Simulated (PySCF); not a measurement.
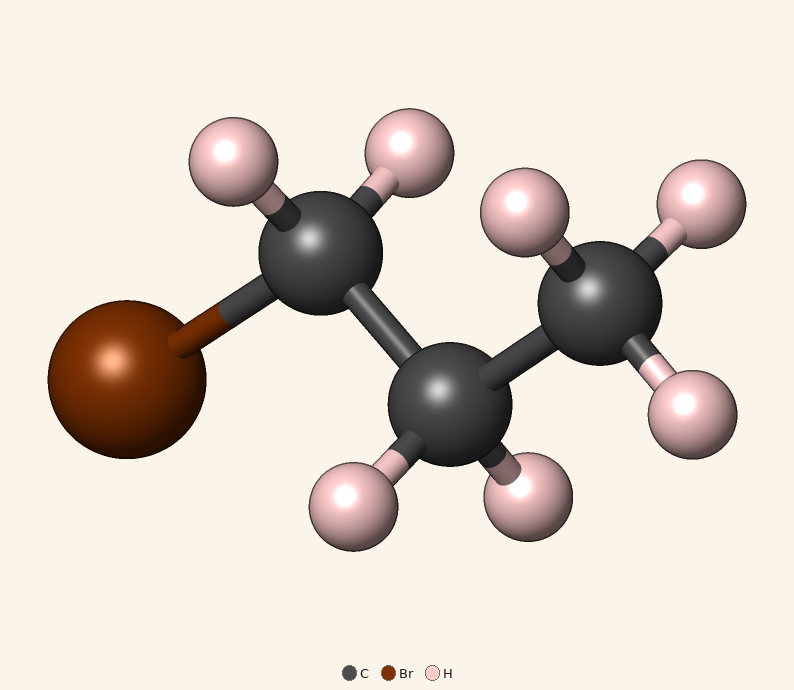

Source: calculation with PySCF.

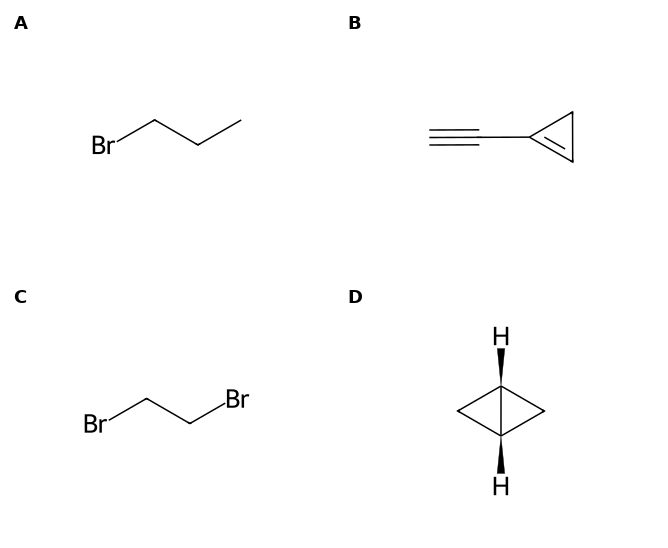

> The first picture shows one of the molecules drawn in the second. Which?

A, `CCCBr`.

Run times: 4 timed runs behind this (inputs of 8 to 11 atoms) took 15 to 58 s of wall time each, on one thread of Arm Neoverse V1. The hosts were shared with other jobs, which can slow a run.
